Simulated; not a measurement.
**TaSb (rocksalt type): how the settings move a single-point run**

Aim: see which settings change the result for TaSb (rocksalt type), by how much, and at what cost.

Program: an electronic-structure code. Level of theory: reference: DFT, LDA, all-electron PAW with datasets made for the crystal, scalar-relativistic. These are calculated values, not measurements.

**1. Starting point**

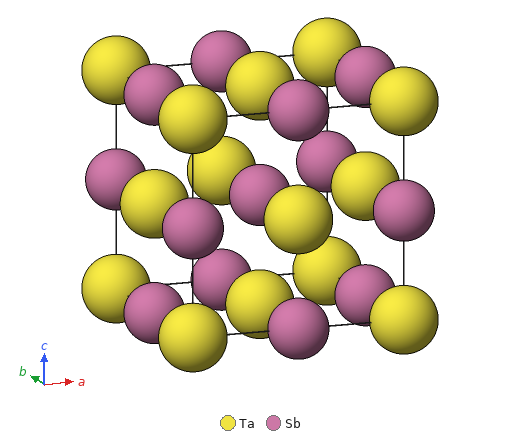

The starting structure, seen slightly off an axis (tantalum yellow, antimony pink). Atoms on the faces are drawn again on the opposite ones. The cell drawn here is the conventional one.

As a file:

```cif
data_structure
_symmetry_space_group_name_H-M 'P 1'
_symmetry_Int_Tables_number 1
_cell_length_a 3.9184
_cell_length_b 3.9184
_cell_length_c 3.9184
_cell_angle_alpha 60.000
_cell_angle_beta 60.000
_cell_angle_gamma 60.000
_cell_volume 42.54
loop_
_atom_site_label
_atom_site_type_symbol
_atom_site_fract_x
_atom_site_fract_y
_atom_site_fract_z
_atom_site_occupancy
Ta1 Ta 0.00000 0.00000 0.00000 1
Sb1 Sb 0.50000 0.50000 0.50000 1
```

**2. Baseline**

The input, input.yaml:

```yaml
crystal:
  lattice:
    - [0.0, 2.7707539624, 2.7707539624]
    - [2.7707539624, 0.0, 2.7707539624]
    - [2.7707539624, 2.7707539624, 0.0]
  atoms:
    - { symbol: Ta, position: [0.0, 0.0, 0.0] }
    - { symbol: Sb, position: [0.5, 0.5, 0.5] }
kpoints:
  mp_grid: { grid: [13, 13, 13] }
scf:
  occupations: { method: fermi_dirac, width: 0.05 }
hamiltonian:
  xc: lda
  pseudopotentials: { kind: all_electron, datasets: crystal }
output:
  forces: true
  stress: true
  eigenvalues: true
```

The run is started by

```bash
$ dft run input.yaml --threads 1 --pin off --max-ram 2048MiB --backend cpu --events-out ev --progress --plain --runs-dir out
```

Excerpt of the output:

```text
[...]
Basis set: ecut = 400 eV, 749 PW (Γ)
[...]
k-points: 84 of 2197
[...]
SCF iter   1: F=—  HF=-600538.953791 eV  |F-HF|=—  |Δ(HF+E_count)|=         —  Δρ=5.76e-2  dr2=2.51e0  ethr=6.59e-3  ⟨swp⟩=3.1  Hψ=10870  notcnv=0
preconditioner: auto → Kerker (q_TF=auto, 2.722 Å⁻¹)  [metal: Δε(μ)=0.007 eV  Ē_g=24.185 eV  σ=0.050 eV  W_gap=0.04  n_scr=14 (ndim 8)  ℏωp=36.0 eV  f_vac=0.000  D(μ)=1.77/eV (n_scr^D=14)]
SCF iter   2: F=—  HF=-600538.406852 eV  |F-HF|=—  |Δ(HF+E_count)|=   5.47e-1  Δρ=3.26e-2  dr2=7.65e-1  ethr=5.97e-3  ⟨swp⟩=3.0  Hψ=4731  notcnv=0  defer=2
[...]
SCF iter  10: F=—  HF=-600538.197444 eV  |F-HF|=—  |Δ(HF+E_count)|=   1.01e-7  Δρ=5.09e-6  dr2=1.69e-8  ethr=1.16e-9  ⟨swp⟩=3.0  Hψ=4568  notcnv=0  defer=1
SCF iter  11: F=-600538.197444 eV  HF=-600538.197444 eV  |F-HF|=4.66e-10  |Δ(HF+E_count)|=   3.49e-9  Δρ=1.14e-6  dr2=4.87e-10  ethr=4.02e-11  ⟨swp⟩=3.1  Hψ=4582  notcnv=0  defer=1
[...]
SCF converged after 11 iterations
Free energy (F): -600538.197444 eV
[...]
E sigma→0 (E₀):  -600538.190659 eV
[...]
Fermi energy:    20.326796 eV
[...]
  P = ⅓ Tr σ = 0.0191 GPa (0.191 kbar)
[...]
```

It took 28 s on 1 thread of Arm Neoverse V1, shared host; peak memory 0.72 GiB.

**3. Variant: occupations.method gaussian, occupations.width 0.001**

input.yaml: that of step 2 with these lines changed.

```diff
@@ -11,3 +11,3 @@
 scf:
-  occupations: { method: fermi_dirac, width: 0.05 }
+  occupations: { method: gaussian, width: 0.001 }
 hamiltonian:
```

The run is started by

```bash
$ dft run input.yaml --threads 1 --pin off --max-ram 2048MiB --backend cpu --events-out ev --progress --plain --runs-dir out
```

The log of the run:

```text
hamiltonian.pseudopotentials.datasets: crystal makes datasets for this crystal and solves the spheres of its atoms anew in each pass: cutoff 400.0 eV, the density's 1600.0 eV; for an error of 0.50 meV an atom under PBE, 1.0 meV for the cell; an energy difference from a run of another recipe may be off by several times the error for the cell, under r2SCAN by more, where some 0.1 meV an atom stays at smaller errors; Sb in spheres of 1.376 Å, 15 of its electrons in bands; Ta in spheres of 1.376 Å, 27 of its electrons in bands
band count auto-derived: 27 (N_el = 42.0; filled up to band 21; 26 by the electrons, moments and atoms)
Engine: dft
Pseudopotentials: kind: all_electron
Pseudopotential: Ta, paw, valence charge 27, recommended cutoff 400 eV (normal), Koelling and Harmon's equation, gaussian nucleus
Pseudopotential: Sb, paw, valence charge 15, recommended cutoff 400 eV (normal), Koelling and Harmon's equation, gaussian nucleus
Functional definition: SPW92
  exchange = slater_x
  correlation = pw_c
Crystal: 2 atoms, lattice volume = 42.543 Å³
Basis set: ecut = 400 eV, 749 PW (Γ)
Bands: 27, of which v1, the nominal top of the filled ones, is band 21 counted from 1 (20 counted from 0)
Symmetry: 48 space group operations
Space group: Fm-3m (ITA 225), of the structure as read, at distance tolerance 3.5e-5 Å
k-points: 84 of 2197
Non-local potential: Ta, projectors of the file, l = 0: 2, l = 1: 2, l = 2: 1, l = 3: 2
Non-local potential: Sb, projectors of the file, l = 0: 1, l = 1: 1, l = 2: 2
PAW form: soft (Blöchl's): semilocal exchange-correlation on the pseudo side does not see the compensation charge
PAW one-centre angular grid: Ta, 590 points (default); XC on its mesh's 1823 points in the sphere
PAW one-centre angular grid: Sb, 590 points (default); XC on its mesh's 1863 points in the sphere
Initial density: superposition of atomic densities (neutral atoms: chi_scale 0, normalization atom)
Initial wavefunctions: pseudopotential atomic-orbital guess
Functional: x = slater, c = lda
iter 1 solved again at ethr=6.59e-3 eV; its pass at ethr=1.00e-1 eV (dr2=2.77e0 eV) is discarded
SCF iter   1: F=—  HF=-600538.945068 eV  |F-HF|=—  |Δ(HF+E_count)|=         —  Δρ=5.76e-2  dr2=2.51e0  ethr=6.59e-3  ⟨swp⟩=3.1  Hψ=10942  notcnv=0
preconditioner: auto → none  [insulator: Δε(μ)=0.012 eV  Ē_g=24.189 eV  σ=0.001 eV  W_gap=0.54  n_scr=14 (ndim 8)  ℏωp=36.0 eV  f_vac=0.000  D(μ)=24.52/eV (n_scr^D=748)  ε∞_Penn≈3.2]
SCF iter   2: F=—  HF=-600538.314199 eV  |F-HF|=—  |Δ(HF+E_count)|=   6.31e-1  Δρ=2.55e-2  dr2=4.61e-1  ethr=5.97e-3  ⟨swp⟩=3.3  Hψ=5560  notcnv=0  defer=2
iter 3 solved again at ethr=4.80e-5 eV; its pass at ethr=1.10e-3 eV (dr2=2.02e-2 eV) is discarded
SCF iter   3: F=—  HF=-600538.194673 eV  |F-HF|=—  |Δ(HF+E_count)|=   1.20e-1  Δρ=7.92e-3  dr2=2.02e-2  ethr=4.80e-5  ⟨swp⟩=2.9  Hψ=10709  notcnv=0  defer=22
SCF iter   4: F=—  HF=-600538.193468 eV  |F-HF|=—  |Δ(HF+E_count)|=   1.21e-3  Δρ=2.25e-3  dr2=2.98e-3  ethr=4.80e-5  ⟨swp⟩=3.4  Hψ=5290  notcnv=0  defer=6
SCF iter   5: F=—  HF=-600538.189414 eV  |F-HF|=—  |Δ(HF+E_count)|=   4.05e-3  Δρ=7.96e-4  dr2=2.05e-4  ethr=7.10e-6  ⟨swp⟩=3.7  Hψ=6144  notcnv=0  defer=8
SCF iter   6: F=—  HF=-600538.187497 eV  |F-HF|=—  |Δ(HF+E_count)|=   1.92e-3  Δρ=3.22e-4  dr2=4.39e-5  ethr=4.88e-7  ⟨swp⟩=3.9  Hψ=6457  notcnv=0  defer=27
SCF iter   7: F=—  HF=-600538.190721 eV  |F-HF|=—  |Δ(HF+E_count)|=   3.22e-3  Δρ=1.64e-4  dr2=2.57e-6  ethr=1.05e-7  ⟨swp⟩=3.8  Hψ=6182  notcnv=0  defer=27
SCF iter   8: F=—  HF=-600538.190720 eV  |F-HF|=—  |Δ(HF+E_count)|=   4.80e-7  Δρ=5.46e-5  dr2=2.61e-7  ethr=6.12e-9  ⟨swp⟩=3.6  Hψ=4680  notcnv=0  defer=35
SCF iter   9: F=—  HF=-600538.190719 eV  |F-HF|=—  |Δ(HF+E_count)|=   1.46e-6  Δρ=3.70e-6  dr2=5.09e-9  ethr=6.22e-10  ⟨swp⟩=3.6  Hψ=5753  notcnv=0  defer=26
SCF iter  10: F=-600538.190719 eV  HF=-600538.190719 eV  |F-HF|=9.31e-10  |Δ(HF+E_count)|=   4.54e-8  Δρ=8.73e-7  dr2=6.23e-10  ethr=1.21e-11  ⟨swp⟩=3.5  Hψ=5947  notcnv=0  defer=14
SCF 1 converged in 10 iterations: F = -600538.190719 eV  dr2 = 6.23e-10
  Residual-converged pass: ⟨swp⟩=2.6  Hψ=2777  notcnv=0  max |occ|·‖R‖ = 5.3e-6 eV (tolerance 5.3e-6 eV)  dr2=7.25e-10  dr2_onsite=1.94e-9  max |Δocc| = 0.0e0
SCF converged after 10 iterations
Free energy (F): -600538.190719 eV
Harris-Foulkes:  -600538.190719 eV  (|F-HF|=9.31e-10)
Internal energy: -600538.190712 eV  (E = F + TS)
E sigma→0 (E₀):  -600538.190715 eV
Entropy (-TS):   -0.000007 eV (-0.004 meV/atom)
Past the cutoff: the bands carry plane waves up to 1.75 times it, of which those up to 1.5 times it add -0.000726 eV an atom, each by itself; the spheres take 0.000732 eV an atom off the energy for waves past 1.75 times it
By the cutoff:   a pressure is off by up to 0.011 GPa (1.2 times the spheres' own share and the shells' term, over an atom's volume, and 0.004 GPa: a bound that held against runs at twice the plane waves)
Past the cutoffs: a stress includes 0.0031 GPa for waves and charges beyond them, in addition to the slope of what the spheres take
In the spheres:  the bands' charges fall short by 3.1e-7 e at most (sound up to 1e-3)
Fermi energy:    20.320372 eV
--- Per-component energies (eV) ---
  The terms above E_closure are by the made datasets' own strengths, without shells solved beside the bands.
--- Forces (eV/Å), atoms counted from 1 ---
  atom   1  Ta    -0.00000000    -0.00000000    -0.00000000
  atom   2  Sb     0.00000000     0.00000000     0.00000000
  max |Σ_I F_I| component: 2.01e-29 eV/Å
--- Stress (GPa, compression-positive) ---
        0.009592      -0.000000       0.000000
        0.000000       0.009592      -0.000000
       -0.000000       0.000000       0.009592
  P = ⅓ Tr σ = 0.0096 GPa (0.096 kbar)
--- Band table (eV; the first three rows and the last of 84) ---
  k-point 0: bands = ["-48.4061", "-14.9205", "-14.9205", "-14.9205", "-8.9156", "-8.9156", "-8.8425", "-8.8425", "-8.8425", "-0.3024", "-0.3024", "-0.3024", "-0.2941", "-0.2922", "-0.2922", "-0.2922", "7.4900", "19.0307", "19.0307", "19.0307", "19.7104", "19.7104", "20.8751", "20.8751"]
  k-point 1: bands = ["-48.4060", "-14.9248", "-14.9222", "-14.9222", "-8.9128", "-8.9128", "-8.8420", "-8.8418", "-8.8418", "-0.3024", "-0.3020", "-0.3020", "-0.2940", "-0.2924", "-0.2924", "-0.2922", "7.5864", "18.6397", "18.8928", "18.8928", "19.3477", "19.3477", "20.7484", "21.5649"]
  k-point 2: bands = ["-48.4057", "-14.9368", "-14.9269", "-14.9269", "-8.9052", "-8.9052", "-8.8404", "-8.8396", "-8.8396", "-0.3027", "-0.3012", "-0.3012", "-0.2936", "-0.2930", "-0.2930", "-0.2922", "7.8709", "17.6414", "18.1981", "18.1981", "19.4436", "19.4436", "20.5979", "22.7150"]
  k-point 83: bands = ["-48.4038", "-14.9690", "-14.9621", "-14.9596", "-8.9107", "-8.8787", "-8.8355", "-8.8317", "-8.8197", "-0.2997", "-0.2994", "-0.2985", "-0.2960", "-0.2957", "-0.2953", "-0.2908", "10.1013", "15.3381", "15.9041", "16.0971", "20.5359", "20.6408", "21.2113", "21.6692"]
```

Wall time 28 s (1 thread of Arm Neoverse V1, shared host); peak memory 0.71 GiB.

Changing the smearing hardly moves the energy: 0.0 meV/atom. Cost: 10 SCF cycles against 11.

**4. Comparison**

| run | ending | energy change | pressure (GPa) | gap (eV) | force (eV/Å) | cycles | time |
| --- | --- | --- | --- | --- | --- | --- | --- |
| reference | converged | 0 | 0.0 | 0.00 | 0.00 | 11 | 28 s |
| 1: occupations.method gaussian, occupations.width 0.001 | converged | 0.0 meV/atom (σ→0) | 0.0 | 0.00 | 0.00 | 10 | 28 s |

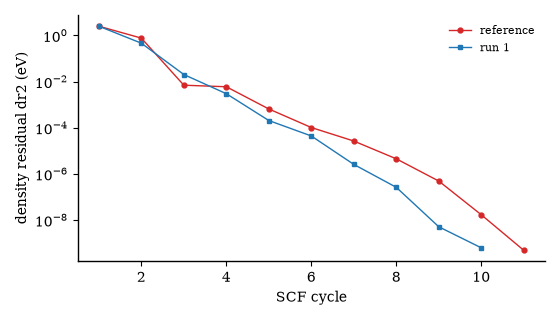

Residual by cycle in the longest SCF loop of each run; runs are numbered as in the table.

Changing the smearing leaves the energy as it was (0.0 meV/atom). Cost: 10 SCF cycles against 11.
